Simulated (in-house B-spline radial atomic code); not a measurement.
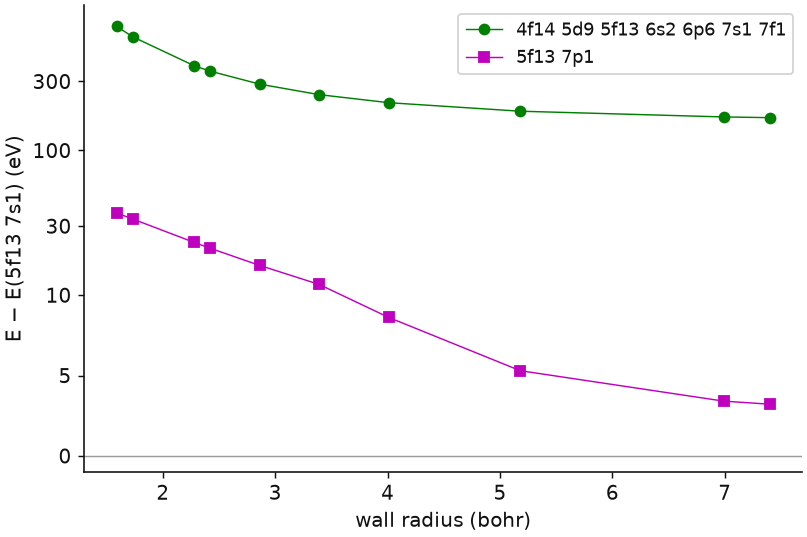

System: the Md⁺ ion, configuration [Rn] 5f13 7s1 (high spin). It is put inside a hard spherical wall of varying radius. Computed with an in-house B-spline radial code: non-relativistic PBE, spin-polarised, spherical fractional occupations, point nucleus, hard spherical wall, basis-set limit. The plot shows the energy of other fillings against the starting one at the same radius, on a scale that is linear within ±10 eV and logarithmic beyond.

> Does confinement change the order of these fillings?

Against 5f13 7s1: 4f14 5d9 5f13 6s2 6p6 7s1 7f1 lies 168.7 eV above it at 7.4 bohr and never crosses it, ending at 720.0 eV at 1.59 bohr; 5f13 7p1 lies 3.22 eV above it at 7.4 bohr and never crosses it, ending at 36.9 eV at 1.59 bohr. At the tightest wall the lowest of the fillings run is 5f13 7s1; others weren't tried.

Timing: 30 timed runs behind this took 0.11 to 0.16 s of wall time each (median 0.12 s), on one thread (processor not recorded).
